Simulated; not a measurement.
# Cl on Nb(110): the work function

The potential energy of an electron, averaged over planes parallel to the surface, for a clean slab of Nb(110) and one with Cl on its upper face (PBE). Zero is each slab's Fermi level.

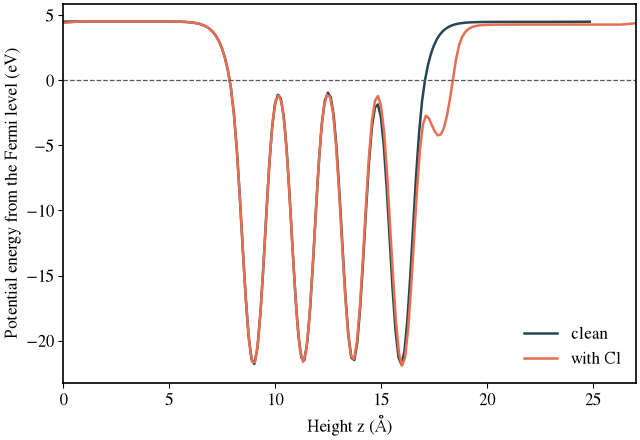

There is one Cl atom to 15.4 Å² of surface. Cl lowers the work function of the covered face from 4.49 to 4.28 eV; the bare lower face of the same slab stays at 4.53 eV. A drop means that the layer carries a dipole with its positive end outwards, of 0.02 e Å for each adsorbate. The slopes at the cell's edges are the counter-step of the dipole correction.

Values given without a source come from calculations.

What the underlying runs cost (PBE, cutoff 420 eV), all on 4 threads of Arm Neoverse V1, shared host:

| run | formula | atoms | k-mesh | wall time |
| --- | --- | --- | --- | --- |
| relaxation of atoms | Nb | 4 | 12×12×1 | 18 s |
| relaxation of atoms and DOS | Nb8Cl | 18 | 6×6×1 | 7.6 min |
